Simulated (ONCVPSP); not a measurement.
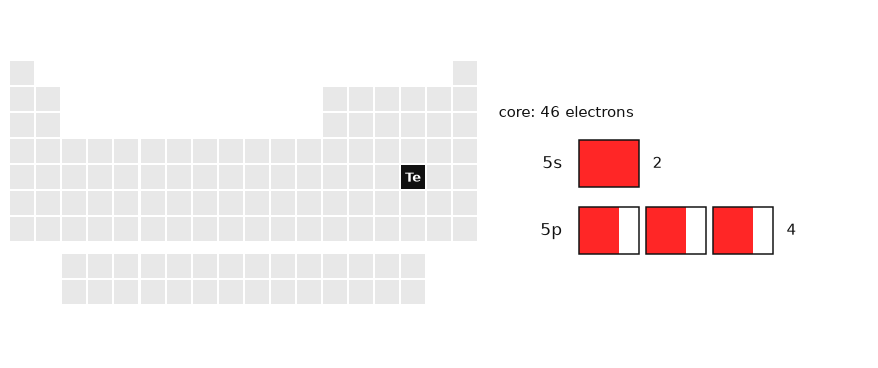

*Left, the place of tellurium in the periodic table; right, the valence shells of the reference configuration: a box for each of the 2l + 1 orbitals, shaded by the share of the shell that is filled, with the electron count at the right. The shells are those of the unaltered input.*

## Pseudopotential generation, with input and output: Te

- system: tellurium (Te, Z = 52), core [Kr] 4d10, reference valence 5s2 5p4, valence charge 6. (This line and the method describe the unaltered input from which the odd one was made.)
- method: ONCV potential, PBEsol, fully relativistic, made with ONCVPSP 4.0.1

**The input**
```
# ATOM AND REFERENCE CONFIGURATION
# atsym  z   nc   nv     iexc    psfile
  Te 52.00    9    2  -116133      upf
#
#   n    l    f
    1    0    2.00
    2    0    2.00
    2    1    6.00
    3    0    2.00
    3    1    6.00
    3    2   10.00
    4    0    2.00
    4    1    6.00
    4    2   10.00
    5    0    2.00
    5    1    4.00
#
# PSEUDOPOTENTIAL AND OPTIMIZATION
# lmax
    2
#
#   l,   rc,      ep,       ncon, nbas, qcut
    0    1.85    0.00    5    9   18.00
    1    2.40    0.00    4    7    3.90
    2    2.00    0.25    4    9    5.40
#
# LOCAL POTENTIAL
# lloc, lpopt,  rc(5),   dvloc0
    4    5    1.30    0.00
#
# VANDERBILT-KLEINMAN-BYLANDER PROJECTORs
# l, nproj, debl
    0    2    2.20
    1    2    3.30
    2    2    3.70
#
# MODEL CORE CHARGE
# icmod, fcfact, rcfact
    0    0.00    0.00
#
# LOG DERIVATIVE ANALYSIS
# epsh1, epsh2, depsh
   -2.00    5.00    0.02
#
# OUTPUT GRID
# rlmax, drl
    6.00    0.01
#
# TEST CONFIGURATIONS
# ncnf
    4
# nvcnf
#   n    l    f
    2
    5    0    2.00
    5    1    3.00
#
    2
    5    0    2.00
    5    1    2.00
#
    2
    5    0    2.00
    5    1    1.00
#
    2
    5    0    1.00
    5    1    5.00
#
```

Run as:
```bash
oncvpspr.x < Te.dat > Te.out
```

**Output (extracts)**
```
ONCVPSP  (Optimized Norm-Conservinng Vanderbilt PSeudopotential)
relativistic version 4.0.1

#   n    l    f        energy (Ha)
    1    0    2.00    -1.1609426D+03
    2    0    2.00    -1.7798143D+02
    2    1    6.00    -1.5669552D+02    -1.6677505D+02
    3    0    2.00    -3.5410857D+01
    3    1    6.00    -2.8924668D+01    -3.0803057D+01
    3    2   10.00    -2.0397578D+01    -2.0790519D+01
    4    0    2.00    -6.0266026D+00
    4    1    6.00    -4.0847678D+00    -4.4427402D+00
    4    2   10.00    -1.5049763D+00    -1.5589823D+00
    5    0    2.00    -5.5622250D-01
    5    1    4.00    -2.1016852D-01    -2.3968301D-01

Reference configufation results
  iterations    25
  all-electron total energy (Ha)   -6.79390462D+03

Begin loop to  construct optimized pseudo wave functions
and semi-local pseudopoentials for all angular momenta

   Wellstate for l =  0  n =  7 kap= -1
     eigenvalue =   1.6438
     asymptotic potential =   2.1438
     half-point radius =  4.2942

Calculating optimized projector #   1

 for l=   0

    Fraction of norm inside rc  0.407554
    Optimizing pswf for qcut=  18.00 a_B^-1,  ecut= 161.94 Ha
    Residual kinetic energy error=  3.53D-12 Ha
 ERROR pspot:  first pseudo wave function has node,          program will stop
 ERROR pspot: try changing psp parameters for this l
```

**Outcome**

```tsv
quantity	value
outcome	ended with an error
hardware	1 CPU thread, shared host
```

**What went wrong**

This input holds a deliberate fault: qcut of l = 0 set to 18.00. The generator stopped with the message “ERROR pspot: first pseudo wave function has node, program will stop”. In words: the optimised pseudo-wave of the first projector has a node, so the radial equation cannot be inverted for a potential. It was at work on the s channel when it stopped.

The ONCVPSP run behind this lasted 0.26 s of wall time on one thread (processor not recorded).
